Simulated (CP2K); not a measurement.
# GFN2-xTB run of CH5FSeSi (SMILES F[SiH2]C[SeH])

What is the energy change on altering one bond length of CH5FSeSi at GFN2-xTB? 

The calculation is run with CP2K 2026.2.

3 further runs of the same task are left out: 1 that didn't finish, 2 set aside as unsound or not needed.

### 1 The molecule

CH5FSeSi: 9 atoms, total charge 0, spin state singlet. As SMILES, `F[SiH2]C[SeH]`. The shape comes from GFN2-xTB, which is rough for such elements, and wasn't checked as a minimum. This is one conformer, not always the lowest.

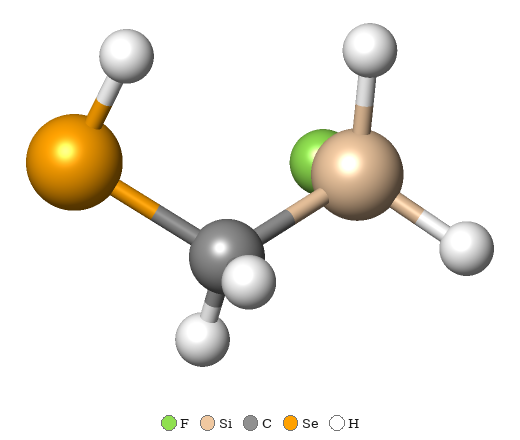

Viewed from a chosen angle; fluorine green, silicon light orange, carbon grey, selenium orange, hydrogen white.

### 2 Energy and gradient at GFN2-xTB

The input, job.inp:

```
&FORCE_EVAL
   METHOD QS
   &DFT
      ! Quickstep
      &QS
         METHOD XTB
         EPS_DEFAULT 1.0E-10
         &XTB
            GFN_TYPE TBLITE
            &TBLITE
               METHOD GFN2
            &END TBLITE
            CHECK_ATOMIC_CHARGES F
         &END XTB
      &END QS
      ! isolated system
      &POISSON
         PERIODIC NONE
         POISSON_SOLVER ANALYTIC
      &END POISSON
      ! self-consistent field
      &SCF
         SCF_GUESS ATOMIC
         EPS_SCF 1.0E-06
         MAX_SCF 150
         ADDED_MOS 4
         &DIAGONALIZATION
            ALGORITHM STANDARD
         &END DIAGONALIZATION
         &MIXING
            METHOD DIRECT_P_MIXING
            ALPHA 0.4
         &END MIXING
         &SMEAR ON
            METHOD FERMI_DIRAC
            ELECTRONIC_TEMPERATURE [K] 300
         &END SMEAR
      &END SCF
      ! extra output
      &PRINT
         &MOMENTS
            PERIODIC F
            REFERENCE COM
            MAX_MOMENT 1
         &END MOMENTS
         &MO ON
            ENERGIES T
            OCCUPATION_NUMBERS T
            NDIGITS 6
            &EACH
               QS_SCF 0
            &END EACH
            ADD_LAST NUMERIC
         &END MO
         &HIRSHFELD OFF
         &END HIRSHFELD
      &END PRINT
   &END DFT
   &SUBSYS
      &CELL
         ABC 11.7 12.3 11.4
         PERIODIC NONE
      &END CELL
      &COORD
         UNIT bohr
         F     -3.8559673     1.2523026    -0.6854415
         Si    -0.9755333     1.9178641    -0.0205413
         C      1.0448863    -0.8845619    -1.0186191
         Se     0.4525327    -3.9653635     1.0042005
         H     -0.3498450     4.1190927    -1.5434149
         H     -0.9170085     2.2882127     2.7028564
         H      0.6104760    -1.4581694    -2.9497680
         H      3.0601658    -0.4750960    -0.9231501
         H      0.9303122    -2.7942813     3.4338780
      &END COORD
      &TOPOLOGY
         &CENTER_COORDINATES
         &END CENTER_COORDINATES
      &END TOPOLOGY
   &END SUBSYS
   ! extra output
   &PRINT
      &FORCES ON
      &END FORCES
   &END PRINT
&END FORCE_EVAL

&GLOBAL
   PROJECT job
   RUN_TYPE ENERGY_FORCE
   PRINT_LEVEL MEDIUM
&END GLOBAL
```

Run with:

```bash
$ OMP_NUM_THREADS=1 cp2k.psmp -i job.inp -o job.out
```

Standard output:

```text
CP2K| version string:                                       CP2K version 2026.2
[...]
 GLOBAL| Method name                                                        CP2K
[...]
 GLOBAL| Run type                                                   ENERGY_FORCE
[...]
                             - Atoms:                                          9
[...]
                             - Spherical basis functions:                     31
[...]
 Number of electrons:                                                         26
[...]
  *** SCF run converged in    19 steps ***
[...]
  Fermi energy:                                                -0.26476787245064
[...]
 TB_DIPOLE| Moment [Debye]          1.38255267       2.55633136       0.53942003
 TB_DIPOLE| Derivative [a.u.]       0.00000000       0.00000000       0.00000000
[...]
 ENERGY| Total FORCE_EVAL ( QS ) energy [hartree]            -14.373188659909028
 FORCES| Atomic forces [hartree/bohr]
 FORCES|   Atom     x               y               z               |f|
 FORCES|      1  8.60230955E-05  3.91630515E-05 -8.25977298E-06   9.48785614E-05
 FORCES|      2 -6.71155555E-05 -7.90813923E-05 -5.14137875E-05   1.15765893E-04
 FORCES|      3  1.28173556E-04  3.15395861E-05  7.64740112E-05   1.52549927E-04
 FORCES|      4 -5.47749904E-05  4.02479903E-05 -1.14694200E-05   6.89329232E-05
 FORCES|      5  3.87930599E-06  1.31410902E-05 -1.50415301E-06   1.37840394E-05
 FORCES|      6 -1.71552982E-05 -3.65336422E-05  4.28074475E-05   5.88344187E-05
 FORCES|      7 -3.84051032E-05 -3.73074454E-05 -2.01564678E-05   5.72108436E-05
 FORCES|      8 -7.79557794E-05  1.78668737E-05 -2.96411530E-05   8.52931807E-05
 FORCES|      9  3.73307694E-05  1.09638880E-05  3.16329560E-06   3.90358761E-05
 FORCES| Sum    -1.35593034E-17  3.20991606E-17 -9.36920084E-17
 FORCES| Total atomic force                                       9.99620090E-17
[...]
```

It took 0.94 s on 1 thread of Intel Xeon Platinum 8488C (Sapphire Rapids), shared host; peak memory 0.18 GiB.

### 3 The distorted shape at the same level

The input, molecule.inp:

```
&GLOBAL
  PROJECT_NAME molecule
  RUN_TYPE ENERGY_FORCE
  PRINT_LEVEL MEDIUM
&END GLOBAL

&FORCE_EVAL
  METHOD QS
  &DFT
    &QS
      METHOD XTB
      EPS_DEFAULT 1.0E-10
      &XTB
        GFN_TYPE TBLITE
        &TBLITE
          METHOD GFN2
        &END TBLITE
        CHECK_ATOMIC_CHARGES F
      &END XTB
    &END QS
    &POISSON
      PERIODIC NONE
      POISSON_SOLVER ANALYTIC
    &END POISSON
    &SCF
      SCF_GUESS ATOMIC
      EPS_SCF 1.0E-06
      MAX_SCF 150
      ADDED_MOS 4
      &DIAGONALIZATION
        ALGORITHM STANDARD
      &END DIAGONALIZATION
      &MIXING
        METHOD DIRECT_P_MIXING
        ALPHA 0.4
      &END MIXING
      &SMEAR ON
        METHOD FERMI_DIRAC
        ELECTRONIC_TEMPERATURE [K] 300
      &END SMEAR
    &END SCF
    &PRINT
      &MOMENTS
        PERIODIC F
        REFERENCE COM
        MAX_MOMENT 1
      &END MOMENTS
      &MO ON
        ENERGIES T
        OCCUPATION_NUMBERS T
        NDIGITS 6
        &EACH
          QS_SCF 0
        &END EACH
        ADD_LAST NUMERIC
      &END MO
      &HIRSHFELD OFF
      &END HIRSHFELD
    &END PRINT
  &END DFT
  &SUBSYS
    &CELL
      ABC 11.6 12.3 11.4
      PERIODIC NONE
    &END CELL
    &COORD
      UNIT bohr
      F     -3.6545092     1.2932341    -0.6758983
      Si    -0.7740753     1.9587956    -0.0109982
      C      1.2463443    -0.8436304    -1.0090760
      Se     0.6539907    -3.9244320     1.0137436
      H     -0.1483870     4.1600242    -1.5338718
      H     -0.7155505     2.3291441     2.7123995
      H      0.8119341    -1.4172379    -2.9402249
      H      3.0601658    -0.4750960    -0.9231501
      H      1.1317702    -2.7533499     3.4434211
    &END COORD
    &TOPOLOGY
      &CENTER_COORDINATES
      &END CENTER_COORDINATES
    &END TOPOLOGY
  &END SUBSYS
  &PRINT
    &FORCES ON
    &END FORCES
  &END PRINT
&END FORCE_EVAL
```

Run with:

```bash
$ OMP_NUM_THREADS=1 cp2k.psmp molecule.inp > molecule.out
```

Standard output:

```text
CP2K| version string:                                       CP2K version 2026.2
[...]
 GLOBAL| Method name                                                        CP2K
[...]
 GLOBAL| Run type                                                   ENERGY_FORCE
[...]
                             - Atoms:                                          9
[...]
                             - Spherical basis functions:                     31
[...]
 Number of electrons:                                                         26
[...]
  *** SCF run converged in    19 steps ***
[...]
  Fermi energy:                                                -0.26423141840070
[...]
 TB_DIPOLE| Moment [Debye]          1.42387890       2.57352657       0.54879951
 TB_DIPOLE| Derivative [a.u.]       0.00000000       0.00000000       0.00000000
[...]
 ENERGY| Total FORCE_EVAL ( QS ) energy [hartree]            -14.364647008174003
 FORCES| Atomic forces [hartree/bohr]
 FORCES|   Atom     x               y               z               |f|
 FORCES|      1 -5.88385512E-05  1.66243964E-04  3.56582591E-05   1.79918154E-04
 FORCES|      2 -1.77653865E-03 -1.89872927E-04 -2.49050468E-04   1.80393111E-03
 FORCES|      3 -8.63849743E-02 -1.64395423E-02 -5.25836565E-03   8.80924103E-02
 FORCES|      4 -1.13685981E-03 -1.70028941E-03  8.80176069E-04   2.22668907E-03
 FORCES|      5  1.43665117E-04  3.53604759E-05  3.72107402E-05   1.52560376E-04
 FORCES|      6  1.39039898E-04 -3.07864501E-05  2.70709591E-05   1.44957703E-04
 FORCES|      7 -3.00932831E-03 -7.21880055E-04 -1.17552948E-03   3.31044366E-03
 FORCES|      8  9.19776790E-02  1.87933533E-02  5.69266565E-03   9.40504652E-02
 FORCES|      9  1.06155604E-04  8.74133594E-05  1.01639285E-05   1.37889133E-04
 FORCES| Sum    -1.61139548E-17 -1.01915004E-17  3.09133144E-17
 FORCES| Total atomic force                                       3.63202317E-17
[...]
```

Wall time 0.9 s (1 thread of Intel Xeon Platinum 8488C (Sapphire Rapids), shared host); peak memory 0.19 GiB.

### 4 What came out

Level: GFN2-xTB.

| quantity | value |
| --- | --- |
| first shape: total energy | -14.37319 Eh |
| first shape: dipole moment (from atomic charges alone) | 2.96 D |
| first shape: HOMO energy | -9.99 eV |
| first shape: LUMO energy | -6.31 eV |
| first shape: HOMO–LUMO gap | 3.69 eV |
| first shape: largest force on an atom | 0.008 eV/Å |
| distorted shape: total energy | -14.36465 Eh |
| distorted shape: dipole moment (from atomic charges alone) | 2.99 D |
| distorted shape: HOMO energy | -9.98 eV |
| distorted shape: LUMO energy | -6.29 eV |
| distorted shape: HOMO–LUMO gap | 3.69 eV |
| distorted shape: largest force on an atom | 4.836 eV/Å |
| energy change with the C3–H8 bond shortened from 1.089 to 0.980 Å | 0.232 eV |

In words: With the C3–H8 bond shortened from 1.089 to 0.980 Å the energy rises by 0.23 eV (5.4 kcal/mol). The dipole (first shape) comes from point charges on the atoms alone, without atomic dipoles, so it is partial. The dipole (distorted shape) comes from point charges on the atoms alone, without atomic dipoles, so it is partial.
